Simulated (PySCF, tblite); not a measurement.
# C₃H₇FSi: geometry, vibrations

Aim: compute the geometry, vibrations of C₃H₇FSi (`C[C@@H]1[SiH2][C@@H]1F`).

Programs: tblite 0.8.0 and PySCF 2.14.0, with routines of our own; each step states its level. All values are computed. Atoms count from 0.

## (1) The starting structure

12 atoms, charge 0, multiplicity 1; geometry from: start built from the parent or by distance geometry.

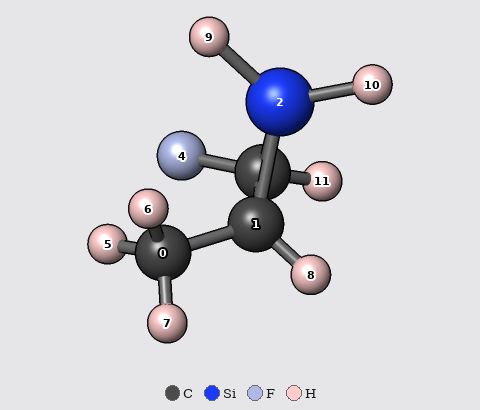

The starting geometry (carbon dark grey, silicon blue, fluorine light blue, hydrogen pink).

## (2) Relaxing the molecule with GFN2-xTB

The job: settings as JSON, then the geometry in Å.

```
{"job": {"kind": "relax", "xc": "GFN2-xTB", "basis": "xTB"}, "charge": 0, "multiplicity": 1}
C      1.358600    -0.056900     0.675600
C      0.387900    -0.045500    -0.509500
Si    -1.159600     0.901500    -0.195300
C     -0.855600    -0.879500    -0.478500
F     -1.060000    -1.712500     0.639400
H      1.137400    -0.872600     1.399100
H      1.251200     0.935500     1.201200
H      2.405300    -0.073100     0.304200
H      0.865100    -0.023200    -1.507900
H     -1.534100     1.352200     1.149900
H     -1.522400     1.781700    -1.317200
H     -1.271500    -1.309000    -1.413000
```

The run is started by

```sh
OMP_NUM_THREADS=1 python redox_run.py task.json out
```

One launch serves the whole session: the jobs run in the order shown.

Output:

```text
step      E/eV     max force
  0    -445.55422    3.305
  1    -445.73503    0.977
  2    -445.78149    0.694
  3    -445.85000    0.507
  4    -445.87217    0.447
  5    -445.89765    0.330
  6    -445.90907    0.349
  7    -445.92380    0.248
  8    -445.93468    0.279
  9    -445.94785    0.251
 10    -445.96016    0.338
 11    -445.97005    0.255
 12    -445.97600    0.193
 13    -445.97994    0.188
 14    -445.98341    0.190
 15    -445.98707    0.184
 16    -445.99075    0.171
 17    -445.99402    0.154
 18    -445.99644    0.119
 19    -445.99795    0.095
 20    -445.99880    0.075
 21    -445.99944    0.069
 22    -446.00010    0.074
 23    -446.00071    0.060
 24    -446.00125    0.052
 25    -446.00180    0.056
 26    -446.00240    0.065
 27    -446.00294    0.069
 28    -446.00329    0.046
 29    -446.00348    0.038
 30    -446.00361    0.032
 31    -446.00377    0.036
 32    -446.00394    0.041
 33    -446.00414    0.055
 34    -446.00439    0.063
 35    -446.00471    0.058
 36    -446.00507    0.054
 37    -446.00537    0.048
 38    -446.00560    0.038
 39    -446.00581    0.042
 40    -446.00607    0.053
 41    -446.00642    0.058
 42    -446.00686    0.053
 43    -446.00735    0.060
 44    -446.00793    0.070
 45    -446.00872    0.091
 46    -446.00998    0.117
 47    -446.01209    0.143
 48    -446.01542    0.195
 49    -446.02001    0.266
 50    -446.01903    0.278
 51    -446.02231    0.542
 52    -446.02863    0.155
 53    -446.03158    0.138
 54    -446.02170    0.685
 55    -446.03859    0.118
 56    -446.04196    0.095
 57    -446.03077    0.660
 58    -446.04703    0.111
 59    -446.04919    0.126
 60    -446.04991    0.347
 61    -446.05326    0.139
 62    -446.05466    0.131
 63    -446.05991    0.232
 64    -446.06281    0.095
 65    -446.06450    0.109
 66    -446.06576    0.086
 67    -446.06675    0.088
 68    -446.06782    0.086
 69    -446.06862    0.056
 70    -446.06929    0.068
 71    -446.06995    0.064
 72    -446.07081    0.082
 73    -446.07212    0.106
 74    -446.07359    0.113
 75    -446.07452    0.110
 76    -446.07549    0.078
 77    -446.07582    0.075
 78    -446.07620    0.067
 79    -446.07655    0.048
 80    -446.07718    0.043
 81    -446.07760    0.041
 82    -446.07780    0.033
 83    -446.07792    0.028
 84    -446.07803    0.037
 85    -446.07813    0.032
 86    -446.07820    0.020
 87    -446.07823    0.012
 88    -446.07824    0.010
```

Along the way: (not every step is listed)

```csv
step,energy from step 0 (eV),largest force (eV/Å)
0,0.0000,3.3052
1,-0.1808,0.9771
2,-0.2273,0.6937
3,-0.2958,0.5068
4,-0.3179,0.4469
5,-0.3434,0.3301
6,-0.3548,0.3492
7,-0.3696,0.2477
8,-0.3805,0.2790
15,-0.4329,0.1842
22,-0.4459,0.0740
29,-0.4493,0.0380
36,-0.4509,0.0544
43,-0.4531,0.0602
50,-0.4648,0.2775
57,-0.4766,0.6601
64,-0.5086,0.0953
71,-0.5157,0.0641
78,-0.5220,0.0669
83,-0.5237,0.0283
84,-0.5238,0.0368
85,-0.5239,0.0324
86,-0.5240,0.0201
87,-0.5240,0.0116
88,-0.5240,0.0101
```

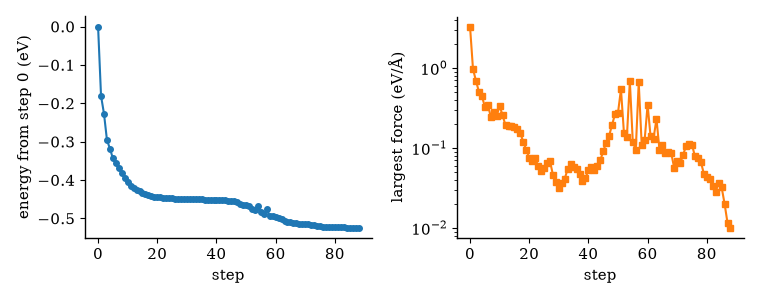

Energy and force, step by step.

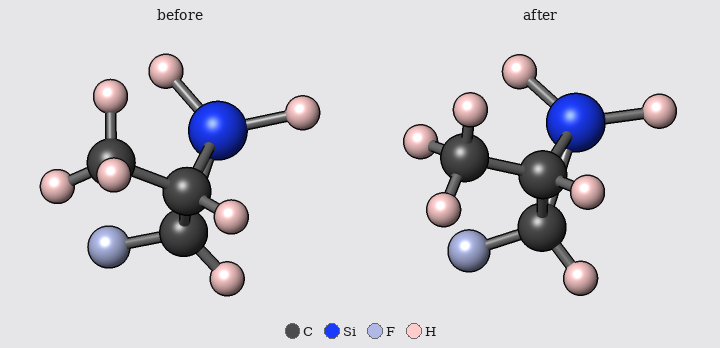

The geometry before (left) and after (right).

Close pairs (by a distance rule), those that changed most:

```csv
bond,before (Å),after (Å),change (Å)
Si2–C3,1.829,1.898,+0.069
C1–Si2,1.841,1.896,+0.055
C0–H6,1.128,1.088,-0.040
C1–C3,1.498,1.533,+0.036
C3–F4,1.409,1.375,-0.034
C0–H5,1.113,1.087,-0.025
C3–H11,1.109,1.086,-0.023
Si2–H10,1.471,1.450,-0.021
```

The next job starts from the end point, and lists it.

## (3) Harmonic vibrations with GFN2-xTB

The job: settings as JSON, then the geometry in Å.

```
{"job": {"kind": "ir", "xc": "GFN2-xTB", "basis": "xTB"}, "charge": 0, "multiplicity": 1}
C      1.366788    -0.059946     0.698489
C      0.390984     0.148152    -0.436411
Si    -1.304401     0.958093    -0.183549
C     -0.784368    -0.830749    -0.544820
F     -0.869518    -1.772704     0.452671
H      0.839477    -0.233397     1.633212
H      2.009813     0.810081     0.817026
H      1.995271    -0.928788     0.501914
H      0.894674     0.301895    -1.386456
H     -1.713819     1.239275     1.176461
H     -1.889497     1.699140    -1.283986
H     -0.933007    -1.332423    -1.496606
```

Output:

```text
mode    cm-1     km/mol
  1     162.8      1.05
  2     190.3      2.44
  3     210.8      2.87
  4     277.4      3.30
  5     416.5      1.95
  6     481.8     81.99
  7     523.4    119.50
  8     539.3     13.93
  9     644.7     15.61
 10     702.2     54.44
 11     718.1     91.49
 12     865.2     85.86
 13     946.1     41.99
 14     971.6      3.58
 15    1030.6     44.34
 16    1107.9     10.61
 17    1124.0     14.66
 18    1171.8     16.78
 19    1266.0     12.17
 20    1308.6      5.63
 21    1413.8      1.35
 22    1493.8      1.24
 23    1499.3      5.89
 24    2377.4    185.71
 25    2404.0    349.90
 26    2988.6     22.01
 27    2998.8     28.05
 28    3004.8     57.77
 29    3022.6     39.72
 30    3042.7     25.82
ZPE 232.703  H(298)-E 252.512  G(298)-E 154.472 kJ/mol  S 328.83 J/(mol K)
```

The strongest bands and the atoms that carry them (share of the mass-weighted mode):

```csv
cm⁻¹,km/mol,atoms
482,82.0,"H10 41 %, H9 31 %, Si2 18 %"
523,119.5,"H10 49 %, H9 36 %"
702,54.4,"H9 42 %, H10 32 %"
718,91.5,"Si2 36 %, C3 22 %, C1 15 %, H10 11 %"
865,85.9,"C3 32 %, C1 16 %, C0 14 %, F4 11 %"
2377,185.7,H10 89 %
2404,349.9,H9 89 %
3005,57.8,"H8 66 %, H11 13 %"
```

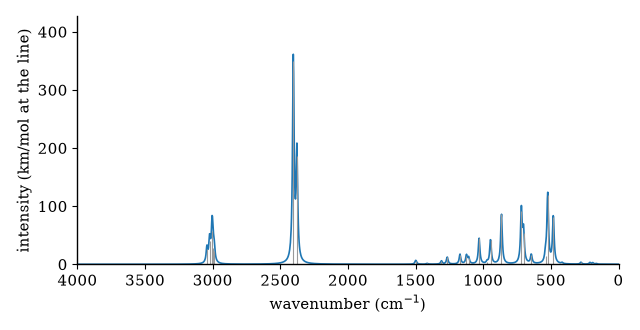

The infrared spectrum from these modes, unscaled. Lines are broadened to a width of 14 cm⁻¹ (Lorentzian).

## (4) Geometry optimisation at PBE-D3(BJ)/def2-SVP

Settings changed since step 3:

```diff
@@ -1,2 +1,2 @@
-{"job": {"kind": "ir", "xc": "GFN2-xTB", "basis": "xTB"}, "charge": 0, "multiplicity": 1}
+{"job": {"xc": "PBE", "basis": "def2-SVP", "d3": "d3bj", "grid": 1, "kind": "geom"}, "charge": 0, "multiplicity": 1}
 C      1.366788    -0.059946     0.698489
```

Output:

```text
step   0  E = -507.14768393  max force = 0.015612
step   1  E = -507.15141402  max force = 0.002547
step   2  E = -507.15150001  max force = 0.000440
step   3  E = -507.15151717  max force = 0.000235
step   4  E = -507.15152723  max force = 0.000179
optimisation converged
```

It took 35 s on 1 thread of Intel Xeon Platinum 8259CL at 2.50GHz, shared host; peak memory 0.41 GiB.

Along the way:

```csv
step,energy from step 0 (eV),largest force component (eV/Å)
0,0.0000,0.8028
1,-0.1015,0.1310
2,-0.1038,0.0226
3,-0.1043,0.0121
4,-0.1046,0.0092
```

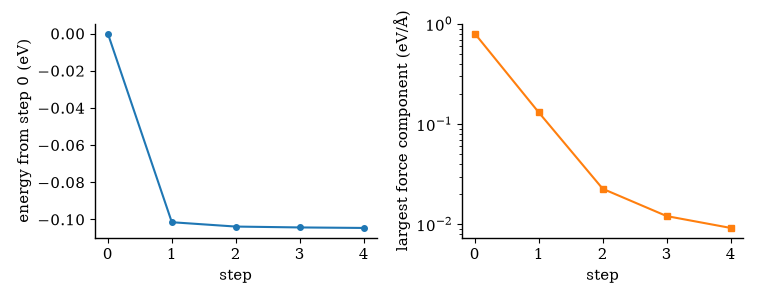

Energy and largest force along the relaxation.

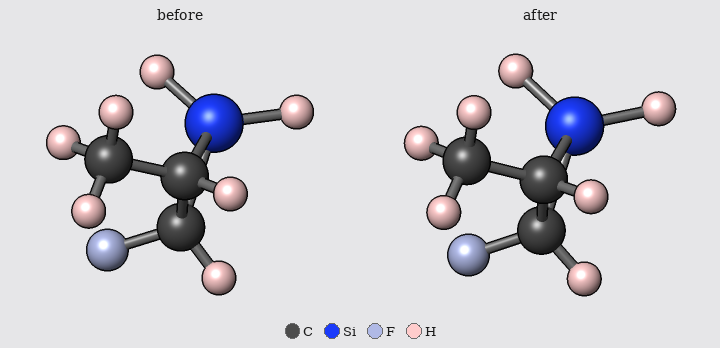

Before and after, at one scale.

Close pairs (by a distance rule), those that changed most:

```csv
bond,before (Å),after (Å),change (Å)
Si2–H10,1.450,1.496,+0.046
Si2–H9,1.448,1.493,+0.046
C3–H11,1.086,1.108,+0.021
C0–H7,1.090,1.111,+0.021
C0–H5,1.087,1.108,+0.021
C1–H8,1.086,1.106,+0.020
C0–H6,1.088,1.108,+0.019
C0–C1,1.511,1.520,+0.009
```

The final coordinates are the input of the step that follows.

```csv
at the end point,value
point group (found at 0.08 Å tolerance),C1
"rotational constants (GHz, main isotopes)","4.597, 3.792, 2.511"
dipole moment (D),1.40
```

## (5) Harmonic vibrations (C₃H₇FSi): PBE-D3(BJ)/def2-SVP

The job: settings as JSON, then the geometry in Å.

```
{"job": {"xc": "PBE", "basis": "def2-SVP", "d3": "d3bj", "grid": 2, "kind": "hessian"}, "charge": 0, "multiplicity": 1}
C      1.350021    -0.076129     0.726276
C      0.402066     0.109489    -0.447427
Si    -1.286169     0.944392    -0.208893
C     -0.789476    -0.852906    -0.569706
F     -0.892344    -1.818565     0.409420
H      0.803340    -0.239017     1.675809
H      1.996716     0.813785     0.855672
H      2.006112    -0.959703     0.574636
H      0.912147     0.290874    -1.412077
H     -1.654315     1.276812     1.199775
H     -1.889230     1.790972    -1.284549
H     -0.967784    -1.284894    -1.573816
```

Output:

```text
coarse grid: 10312 points
cycle   1  E = -506.9820789962  dE =  2.640e-01  |g| = 5.755e-01  |ddm| = 3.483e+00
cycle   2  E = -506.7462562688  dE =  2.358e-01  |g| = 1.124e+00  |ddm| = 2.162e+00
cycle   3  E = -507.0582536754  dE = -3.120e-01  |g| = 1.052e-01  |ddm| = 1.642e+00
cycle   4  E = -507.0610023852  dE = -2.749e-03  |g| = 5.930e-02  |ddm| = 2.302e-01
cycle   5  E = -507.0619508714  dE = -9.485e-04  |g| = 1.738e-02  |ddm| = 7.885e-02
cycle   6  E = -507.0620100359  dE = -5.916e-05  |g| = 7.066e-03  |ddm| = 2.349e-02
cycle   7  E = -507.0620222653  dE = -1.223e-05  |g| = 1.305e-03  |ddm| = 8.970e-03
cycle   8  E = -507.0620226364  dE = -3.710e-07  |g| = 3.763e-04  |ddm| = 1.887e-03
final grid: 94760 points
cycle   9  E = -507.1514716862  dE = -9.289e-06  |g| = 1.256e-02  |ddm| = 2.949e-02
cycle  10  E = -507.1513490581  dE =  1.226e-04  |g| = 2.562e-02  |ddm| = 3.930e-02
cycle  11  E = -507.1515082547  dE = -1.592e-04  |g| = 2.256e-03  |ddm| = 2.959e-02
cycle  12  E = -507.1515097865  dE = -1.532e-06  |g| = 4.029e-04  |ddm| = 3.176e-03
cycle  13  E = -507.1515098231  dE = -3.661e-08  |g| = 1.111e-04  |ddm| = 5.704e-04
cycle  14  E = -507.1515098255  dE = -2.431e-09  |g| = 3.041e-05  |ddm| = 1.701e-04
cycle  15  E = -507.1515098258  dE = -2.626e-10  |g| = 8.879e-06  |ddm| = 5.935e-05
cycle  16  E = -507.1515098258  dE = -2.672e-11  |g| = 1.514e-06  |ddm| = 1.586e-05
converged SCF energy = -507.1515098258

mode    cm-1
  1     123.8
  2     199.6
  3     214.9
  4     277.6
  5     445.8
  6     521.9
  7     524.8
  8     556.2
  9     646.6
 10     688.0
 11     807.2
 12     866.0
 13     922.1
 14     937.1
 15    1005.5
 16    1054.7
 17    1111.1
 18    1137.0
 19    1263.8
 20    1297.5
 21    1346.7
 22    1409.3
 23    1422.2
 24    2190.5
 25    2227.4
 26    2967.3
 27    3036.3
 28    3046.6
 29    3053.9
 30    3076.2
ZPE 229.549  H(298)-E 249.318  G(298)-E 151.142 kJ/mol  S 329.29 J/(mol K)
```

Run time: 2.6 min. Hardware: 1 thread of Intel Xeon Platinum 8259CL at 2.50GHz, shared host; peak memory 1.6 GiB.

Zero-point energy 229.55 kJ/mol (xTB gave 232.70).

## (6) Results

| quantity | value |
| --- | --- |
| strongest single infrared mode (GFN2-xTB) | 2404 cm⁻¹, 350 km/mol |
| zero-point energy (GFN2-xTB) | 55.6 kcal/mol |
| point group | C1 |
| rotational constants (main isotopes) | 4.60, 3.79, 2.51 GHz |

All 30 modes are real, so the xTB geometry is a minimum. The strongest single mode, at 2404 cm⁻¹, moves mainly H9. GFN2-xTB is a fitted tight-binding method: band positions and strengths are rough. Its intensities can rank the bands wrongly. The optimisation took 4 steps and gained 0.105 eV; among the close pairs (by a distance rule), Si2–H10 changed most, from 1.450 to 1.496 Å (PBE/def2-SVP).
